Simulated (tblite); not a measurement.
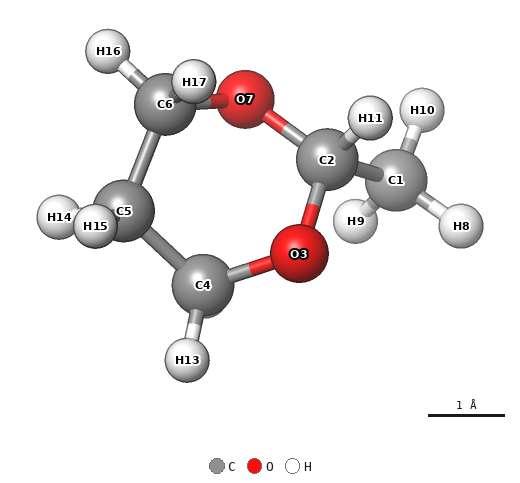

**Figure 1.** The input geometry (ball-and-stick view, seen at a tilt; atoms are numbered from 1 in the order of the input). Bond lengths as drawn: C–C 1.51 to 1.54 Å, C–H 1.08 to 1.11 Å and C–O 1.42 to 1.43 Å.

C₅H₁₀O₂: geometry relaxation

- system: C₅H₁₀O₂, SMILES CC1OCCCO1
- method: GFN2-xTB geometry optimisation, gas phase (tblite 0.8.0)

Output:
```
step      E/eV     max force
  0    -651.32500    1.345
  1    -651.38270    0.394
  2    -651.39680    0.341
  3    -651.41490    0.325
  4    -651.42537    0.276
  5    -651.43324    0.171
  6    -651.43645    0.105
  7    -651.43821    0.086
  8    -651.43934    0.089
  9    -651.44009    0.076
 10    -651.44049    0.047
 11    -651.44075    0.043
 12    -651.44099    0.037
 13    -651.44099    0.037
 14    -651.44109    0.032
 15    -651.44125    0.027
 16    -651.44132    0.029
 17    -651.44148    0.025
 18    -651.44157    0.022
 19    -651.44164    0.021
 20    -651.44171    0.026
 21    -651.44178    0.021
 22    -651.44183    0.016
 23    -651.44186    0.012
 24    -651.44188    0.012
 25    -651.44191    0.014
 26    -651.44194    0.012
 27    -651.44196    0.011
 28    -651.44197    0.010
 29    -651.44199    0.009
 30    -651.44200    0.011
 31    -651.44202    0.010
 32    -651.44203    0.010
 33    -651.44205    0.008
 34    -651.44206    0.009
 35    -651.44207    0.006
 36    -651.44207    0.005
 37    -651.44208    0.005
 38    -651.44208    0.004
```

Trajectory as extended XYZ (Å, eV, eV/Å), 12 frames, from step=0 to step=38:
```
17
Properties=species:S:1:pos:R:3:forces:R:3 step=0 energy=-651.32500
C     2.2422   -0.3299    0.1841    0.0780  -0.3560  -0.0250
C     0.9549    0.5074    0.1910    0.1690  -0.7510  -0.1020
O     0.0533   -0.0389    1.1627   -0.2290   0.1380  -0.7940
C    -0.9025   -0.8994    0.5430    0.2650  -0.3590   1.0540
C    -1.7548   -0.1259   -0.4272   -1.2180   0.0800  -0.5640
C    -0.9324    0.9597   -1.1101    0.6090   0.1070   0.3090
O     0.4385    0.5658   -1.1327   -0.2740   0.0010   0.6750
H     2.6762   -0.3890    1.1906   -0.2680   0.1700  -0.3110
H     2.0345   -1.3522   -0.1515   -0.0700   0.2610   0.0670
H     2.9649    0.0993   -0.4995    0.0250   0.1140  -0.0330
H     1.2032    1.5196    0.5200   -0.1440   0.2930   0.2560
H    -0.3825   -1.7378    0.0597    0.0290   0.1200  -0.1470
H    -1.5355   -1.3403    1.3452    0.4860   0.3720  -0.2390
H    -2.1659   -0.8161   -1.1789    0.1170   0.1110   0.1570
H    -2.6110    0.3508    0.0718    0.2090  -0.1510   0.0190
H    -1.2683    1.1159   -2.1247    0.1710  -0.0320  -0.3990
H    -1.0218    1.9228   -0.5805    0.0460  -0.1170   0.0770
17
Properties=species:S:1:pos:R:3:forces:R:3 step=3 energy=-651.41490
C     2.2483   -0.3412    0.1753   -0.0690   0.0820  -0.0450
C     0.9649    0.4868    0.1923   -0.0670   0.2010   0.0300
O     0.0422   -0.0261    1.1325   -0.0230   0.0540   0.2140
C    -0.8982   -0.9024    0.5553   -0.1030   0.0920  -0.2610
C    -1.7847   -0.1270   -0.4378    0.0710  -0.0190   0.0240
C    -0.9211    0.9597   -1.1016   -0.1060  -0.0740   0.0180
O     0.4332    0.5566   -1.1041    0.0460  -0.1140  -0.2110
H     2.6610   -0.3779    1.1773   -0.0030   0.0390   0.0540
H     2.0287   -1.3488   -0.1519   -0.0290  -0.1400  -0.0860
H     2.9653    0.1058   -0.5013    0.0390   0.0400  -0.0800
H     1.1907    1.5200    0.5357   -0.0330  -0.1310   0.1200
H    -0.3819   -1.7299    0.0506   -0.0030   0.0400  -0.0900
H    -1.5113   -1.3225    1.3518    0.1430   0.0850   0.1870
H    -2.1678   -0.8193   -1.1824   -0.0950  -0.0300  -0.0650
H    -2.6140    0.3475    0.0797   -0.1050  -0.0330   0.0510
H    -1.2438    1.1123   -2.1373    0.3160  -0.0390   0.0630
H    -1.0185    1.9184   -0.5710    0.0200  -0.0530   0.0760
17
Properties=species:S:1:pos:R:3:forces:R:3 step=6 energy=-651.43645
C     2.2461   -0.3415    0.1665   -0.0540   0.0300   0.0440
C     0.9634    0.4888    0.1938   -0.0660  -0.0020  -0.0240
O     0.0330   -0.0154    1.1305    0.0240  -0.0550   0.0340
C    -0.9030   -0.8957    0.5442    0.0220  -0.0070   0.1020
C    -1.7961   -0.1293   -0.4412   -0.0080   0.0020  -0.0100
C    -0.9216    0.9529   -1.0970    0.0380  -0.0260  -0.0200
O     0.4326    0.5426   -1.1022   -0.0110   0.0360  -0.0200
H     2.6521   -0.3684    1.1729    0.0460  -0.0330   0.0050
H     2.0235   -1.3553   -0.1596    0.0340   0.0730  -0.0260
H     2.9664    0.1117   -0.5086   -0.0730  -0.0410  -0.0100
H     1.1814    1.5112    0.5559    0.0540   0.0440  -0.0040
H    -0.3825   -1.7198    0.0366   -0.0230   0.0580  -0.0310
H    -1.4835   -1.3044    1.3720    0.0140  -0.0150   0.0170
H    -2.1790   -0.8229   -1.1900   -0.0650   0.0560   0.0310
H    -2.6256    0.3414    0.0874   -0.0130  -0.0530  -0.0680
H    -1.2001    1.1071   -2.1399    0.0630   0.0170  -0.0230
H    -1.0142    1.9092   -0.5583    0.0160  -0.0840   0.0020
17
Properties=species:S:1:pos:R:3:forces:R:3 step=10 energy=-651.44049
C     2.2416   -0.3382    0.1696    0.0270  -0.0070  -0.0020
C     0.9602    0.4906    0.1953    0.0290   0.0070   0.0360
O     0.0348   -0.0177    1.1342   -0.0110   0.0190   0.0180
C    -0.9032   -0.8944    0.5495   -0.0170   0.0050  -0.0210
C    -1.7969   -0.1305   -0.4411   -0.0060  -0.0010  -0.0010
C    -0.9192    0.9482   -1.0993    0.0020  -0.0050  -0.0030
O     0.4340    0.5429   -1.1017    0.0240  -0.0180   0.0200
H     2.6560   -0.3709    1.1723    0.0210  -0.0110   0.0040
H     2.0253   -1.3487   -0.1643   -0.0260  -0.0130  -0.0070
H     2.9569    0.1095   -0.5115   -0.0070   0.0350  -0.0240
H     1.1849    1.5135    0.5571   -0.0030   0.0100  -0.0140
H    -0.3851   -1.7116    0.0307    0.0020  -0.0050   0.0010
H    -1.4787   -1.3051    1.3792   -0.0070  -0.0220  -0.0030
H    -2.1892   -0.8187   -1.1882   -0.0090  -0.0250   0.0020
H    -2.6308    0.3360    0.0808   -0.0160   0.0280  -0.0090
H    -1.1858    1.1085   -2.1444    0.0000  -0.0030  -0.0050
H    -1.0117    1.8988   -0.5550   -0.0040   0.0040   0.0050
17
Properties=species:S:1:pos:R:3:forces:R:3 step=13 energy=-651.44099
C     2.2430   -0.3385    0.1700    0.0000   0.0020  -0.0020
C     0.9622    0.4908    0.1984   -0.0260   0.0060  -0.0010
O     0.0344   -0.0166    1.1351   -0.0210   0.0020   0.0270
C    -0.9042   -0.8940    0.5496   -0.0030   0.0060  -0.0010
C    -1.7980   -0.1308   -0.4413   -0.0100   0.0080  -0.0120
C    -0.9182    0.9471   -1.0999    0.0100  -0.0040   0.0100
O     0.4360    0.5418   -1.0989   -0.0070  -0.0140  -0.0180
H     2.6582   -0.3723    1.1720    0.0340  -0.0140   0.0040
H     2.0237   -1.3478   -0.1655   -0.0160  -0.0130  -0.0030
H     2.9542    0.1116   -0.5136    0.0080   0.0260  -0.0160
H     1.1853    1.5151    0.5561    0.0070   0.0090   0.0110
H    -0.3855   -1.7103    0.0298    0.0030  -0.0020   0.0050
H    -1.4786   -1.3071    1.3800    0.0030  -0.0040  -0.0230
H    -2.1917   -0.8197   -1.1875    0.0040  -0.0190   0.0060
H    -2.6328    0.3373    0.0788    0.0020   0.0230  -0.0080
H    -1.1836    1.1086   -2.1460    0.0130  -0.0130   0.0270
H    -1.0116    1.8971   -0.5540   -0.0020   0.0000  -0.0080
17
Properties=species:S:1:pos:R:3:forces:R:3 step=17 energy=-651.44148
C     2.2432   -0.3381    0.1697   -0.0010   0.0000   0.0030
C     0.9608    0.4910    0.2001    0.0160  -0.0060   0.0150
O     0.0316   -0.0153    1.1371    0.0060   0.0030  -0.0050
C    -0.9050   -0.8930    0.5491   -0.0020  -0.0040   0.0080
C    -1.7989   -0.1303   -0.4419    0.0040  -0.0040   0.0080
C    -0.9173    0.9460   -1.0987    0.0000  -0.0020  -0.0100
O     0.4356    0.5391   -1.0980    0.0100   0.0030   0.0210
H     2.6643   -0.3749    1.1701    0.0060  -0.0020  -0.0150
H     2.0213   -1.3478   -0.1658    0.0050   0.0160  -0.0060
H     2.9529    0.1155   -0.5152   -0.0240  -0.0050   0.0010
H     1.1855    1.5156    0.5574   -0.0070  -0.0040   0.0000
H    -0.3848   -1.7095    0.0307    0.0040   0.0120  -0.0050
H    -1.4796   -1.3088    1.3766   -0.0160  -0.0080   0.0100
H    -2.1910   -0.8228   -1.1861   -0.0040   0.0070   0.0040
H    -2.6324    0.3419    0.0767   -0.0020  -0.0020  -0.0060
H    -1.1818    1.1064   -2.1437    0.0000  -0.0010  -0.0250
H    -1.0114    1.8971   -0.5550    0.0060  -0.0040   0.0030
17
Properties=species:S:1:pos:R:3:forces:R:3 step=20 energy=-651.44171
C     2.2432   -0.3377    0.1700   -0.0040   0.0010   0.0010
C     0.9612    0.4906    0.2029   -0.0170   0.0040   0.0010
O     0.0304   -0.0143    1.1383   -0.0020  -0.0120   0.0230
C    -0.9057   -0.8928    0.5498   -0.0010   0.0010   0.0080
C    -1.7990   -0.1303   -0.4416    0.0030   0.0060  -0.0040
C    -0.9166    0.9451   -1.0992    0.0080  -0.0010  -0.0070
O     0.4365    0.5378   -1.0954    0.0030   0.0060  -0.0140
H     2.6692   -0.3768    1.1674    0.0050   0.0020   0.0110
H     2.0203   -1.3460   -0.1670    0.0030  -0.0080  -0.0120
H     2.9492    0.1176   -0.5165   -0.0040   0.0020  -0.0170
H     1.1848    1.5156    0.5585    0.0000   0.0040   0.0120
H    -0.3839   -1.7076    0.0306    0.0010   0.0060  -0.0040
H    -1.4821   -1.3108    1.3756    0.0010   0.0030   0.0070
H    -2.1912   -0.8239   -1.1846   -0.0060   0.0080  -0.0010
H    -2.6325    0.3446    0.0746   -0.0030  -0.0100   0.0030
H    -1.1805    1.1047   -2.1451    0.0110  -0.0040  -0.0020
H    -1.0105    1.8965   -0.5555    0.0020  -0.0080  -0.0060
17
Properties=species:S:1:pos:R:3:forces:R:3 step=24 energy=-651.44188
C     2.2428   -0.3374    0.1701    0.0010   0.0000  -0.0050
C     0.9599    0.4906    0.2056    0.0080  -0.0030   0.0030
O     0.0295   -0.0152    1.1416    0.0020   0.0020  -0.0100
C    -0.9066   -0.8924    0.5512    0.0000   0.0000  -0.0050
C    -1.7986   -0.1297   -0.4416   -0.0020  -0.0020   0.0020
C    -0.9152    0.9441   -1.1004   -0.0020   0.0000   0.0040
O     0.4378    0.5377   -1.0942    0.0000  -0.0020   0.0120
H     2.6731   -0.3777    1.1662   -0.0070   0.0040  -0.0090
H     2.0201   -1.3454   -0.1694    0.0010   0.0030   0.0030
H     2.9451    0.1193   -0.5198   -0.0050   0.0010  -0.0010
H     1.1839    1.5157    0.5615   -0.0050  -0.0060   0.0080
H    -0.3833   -1.7051    0.0302   -0.0030  -0.0040   0.0030
H    -1.4837   -1.3117    1.3760    0.0030   0.0030   0.0000
H    -2.1922   -0.8234   -1.1838    0.0010   0.0010  -0.0030
H    -2.6328    0.3449    0.0737    0.0020   0.0010   0.0050
H    -1.1775    1.1027   -2.1469    0.0070  -0.0050  -0.0010
H    -1.0095    1.8952   -0.5571   -0.0020   0.0080  -0.0070
17
Properties=species:S:1:pos:R:3:forces:R:3 step=27 energy=-651.44196
C     2.2426   -0.3372    0.1692    0.0000   0.0010   0.0000
C     0.9598    0.4902    0.2074    0.0030  -0.0010   0.0010
O     0.0291   -0.0158    1.1423    0.0010   0.0000  -0.0020
C    -0.9070   -0.8922    0.5511    0.0030  -0.0070   0.0020
C    -1.7989   -0.1295   -0.4416    0.0020   0.0000   0.0030
C    -0.9145    0.9436   -1.1003   -0.0020   0.0050  -0.0030
O     0.4383    0.5373   -1.0922    0.0000   0.0030   0.0020
H     2.6740   -0.3773    1.1646    0.0040   0.0020  -0.0040
H     2.0202   -1.3452   -0.1703   -0.0010   0.0030   0.0040
H     2.9425    0.1206   -0.5224    0.0000  -0.0010   0.0030
H     1.1827    1.5149    0.5653    0.0030  -0.0020   0.0010
H    -0.3837   -1.7048    0.0307    0.0000  -0.0100  -0.0040
H    -1.4835   -1.3113    1.3760   -0.0070  -0.0020   0.0030
H    -2.1927   -0.8228   -1.1841    0.0010   0.0020   0.0000
H    -2.6326    0.3450    0.0745    0.0000   0.0040   0.0010
H    -1.1740    1.1005   -2.1475   -0.0020  -0.0040  -0.0090
H    -1.0094    1.8960   -0.5597   -0.0040   0.0080   0.0000
17
Properties=species:S:1:pos:R:3:forces:R:3 step=31 energy=-651.44202
C     2.2426   -0.3368    0.1689    0.0010   0.0000   0.0020
C     0.9598    0.4900    0.2086   -0.0040   0.0020   0.0000
O     0.0289   -0.0169    1.1427    0.0020  -0.0100   0.0020
C    -0.9071   -0.8934    0.5512   -0.0040   0.0040  -0.0030
C    -1.7986   -0.1291   -0.4411    0.0020   0.0020  -0.0020
C    -0.9144    0.9442   -1.1008    0.0010  -0.0030   0.0010
O     0.4386    0.5383   -1.0910    0.0010   0.0070  -0.0030
H     2.6760   -0.3766    1.1631    0.0050   0.0010   0.0050
H     2.0199   -1.3447   -0.1700    0.0000  -0.0030   0.0010
H     2.9410    0.1215   -0.5237    0.0030   0.0000  -0.0020
H     1.1827    1.5140    0.5680    0.0010   0.0030   0.0000
H    -0.3843   -1.7069    0.0305   -0.0060   0.0030   0.0050
H    -1.4846   -1.3114    1.3764    0.0020  -0.0020  -0.0060
H    -2.1928   -0.8218   -1.1840   -0.0010   0.0020   0.0030
H    -2.6320    0.3458    0.0753    0.0050  -0.0010   0.0000
H    -1.1722    1.0980   -2.1493   -0.0040  -0.0010   0.0070
H    -1.0104    1.8980   -0.5619   -0.0030  -0.0040  -0.0080
17
Properties=species:S:1:pos:R:3:forces:R:3 step=34 energy=-651.44206
C     2.2428   -0.3365    0.1688    0.0030   0.0000   0.0000
C     0.9594    0.4900    0.2096    0.0090  -0.0010   0.0020
O     0.0292   -0.0191    1.1433    0.0050   0.0010  -0.0030
C    -0.9075   -0.8941    0.5510    0.0010   0.0030   0.0000
C    -1.7981   -0.1286   -0.4410   -0.0010  -0.0020   0.0000
C    -0.9143    0.9444   -1.1012    0.0010  -0.0020  -0.0010
O     0.4390    0.5402   -1.0904    0.0050  -0.0010   0.0050
H     2.6782   -0.3758    1.1624   -0.0020   0.0010  -0.0020
H     2.0197   -1.3447   -0.1696    0.0030   0.0030   0.0030
H     2.9403    0.1220   -0.5249   -0.0020  -0.0040   0.0010
H     1.1829    1.5135    0.5702   -0.0050   0.0000   0.0010
H    -0.3858   -1.7085    0.0309   -0.0030   0.0030  -0.0010
H    -1.4855   -1.3118    1.3760   -0.0020  -0.0020  -0.0030
H    -2.1932   -0.8207   -1.1837   -0.0040  -0.0020  -0.0010
H    -2.6309    0.3465    0.0762    0.0010   0.0030   0.0020
H    -1.1714    1.0959   -2.1500   -0.0060   0.0010  -0.0010
H    -1.0119    1.8992   -0.5648   -0.0020  -0.0010  -0.0010
17
Properties=species:S:1:pos:R:3:forces:R:3 step=38 energy=-651.44208
C     2.2433   -0.3363    0.1688    0.0000   0.0010   0.0000
C     0.9600    0.4900    0.2102   -0.0030   0.0010  -0.0010
O     0.0298   -0.0200    1.1434   -0.0020  -0.0010   0.0010
C    -0.9076   -0.8941    0.5509   -0.0010  -0.0010  -0.0010
C    -1.7981   -0.1284   -0.4409    0.0000   0.0010   0.0000
C    -0.9140    0.9442   -1.1015   -0.0010   0.0000   0.0000
O     0.4396    0.5408   -1.0898   -0.0030  -0.0010  -0.0020
H     2.6792   -0.3753    1.1621    0.0010   0.0010   0.0020
H     2.0200   -1.3445   -0.1690    0.0010  -0.0020   0.0020
H     2.9400    0.1218   -0.5256    0.0030   0.0000  -0.0020
H     1.1824    1.5134    0.5714    0.0000   0.0000   0.0020
H    -0.3867   -1.7088    0.0307    0.0010   0.0010  -0.0030
H    -1.4862   -1.3122    1.3753    0.0010   0.0010   0.0000
H    -2.1940   -0.8204   -1.1835   -0.0020   0.0010   0.0030
H    -2.6303    0.3473    0.0767    0.0010   0.0010   0.0000
H    -1.1717    1.0951   -2.1503    0.0020  -0.0010   0.0000
H    -1.0128    1.8995   -0.5661    0.0010  -0.0010   0.0010
```

This output came from the following input.

Input file:
```
{"job": {"xc": "GFN2-xTB", "basis": "xTB", "kind": "relax"}, "charge": 0, "multiplicity": 1}
C      2.242200    -0.329900     0.184100
C      0.954900     0.507400     0.191000
O      0.053300    -0.038900     1.162700
C     -0.902500    -0.899400     0.543000
C     -1.754800    -0.125900    -0.427200
C     -0.932400     0.959700    -1.110100
O      0.438500     0.565800    -1.132700
H      2.676200    -0.389000     1.190600
H      2.034500    -1.352200    -0.151500
H      2.964900     0.099300    -0.499500
H      1.203200     1.519600     0.520000
H     -0.382500    -1.737800     0.059700
H     -1.535500    -1.340300     1.345200
H     -2.165900    -0.816100    -1.178900
H     -2.611000     0.350800     0.071800
H     -1.268300     1.115900    -2.124700
H     -1.021800     1.922800    -0.580500
```

The first line tells a small driver script what to run in tblite; the rest is the geometry in Å.

Launch command:
```bash
OMP_NUM_THREADS=1 python <driver script> task.json out
```

Results in brief:

```json
{"quantity": "outcome", "value": "converged"}
{"quantity": "total energy", "value": "−651.4421 eV"}
{"quantity": "hardware", "value": "1 CPU thread, shared host"}
{"quantity": "peak memory", "value": "0.17 GiB"}
```

Cost: the GFN2-xTB geometry optimisation behind this (17 atoms in its input) needed 0.19 s of wall time on one thread of Arm Neoverse V1. The machine was shared with other jobs.
